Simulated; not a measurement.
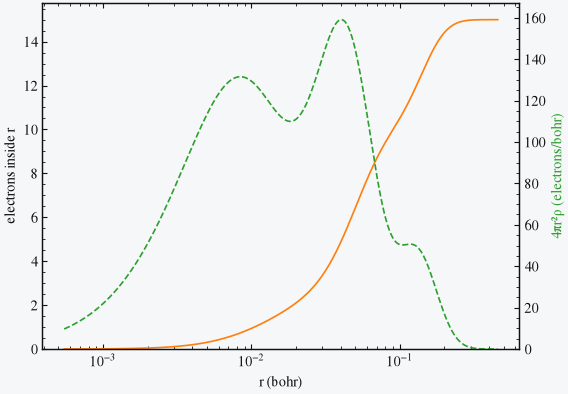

The U⁷⁷⁺ ion; electrons: [Ne] 3s2 3p3 (high spin). Level of theory: scalar-relativistic Kohn-Sham, PBEsol, spin-polarised, spherical densities, finite nucleus. Computed with the in-house radial solver.

The plot shows the number of electrons inside radius r (solid) and the radial density 4πr²ρ (dashed).

**Describe it and give its main numbers.**

The count levels off at 15 electrons. Half of them lie within 0.0582 bohr, 90 % within 0.164 bohr and 99 % within 0.243 bohr. The radial density has minima at 0.0183 and 0.104 bohr, where the count stands at 1.9 and 10.7; these part the shells that the density resolves.

Run time: the run behind this took 0.19 s on one thread (processor not recorded).
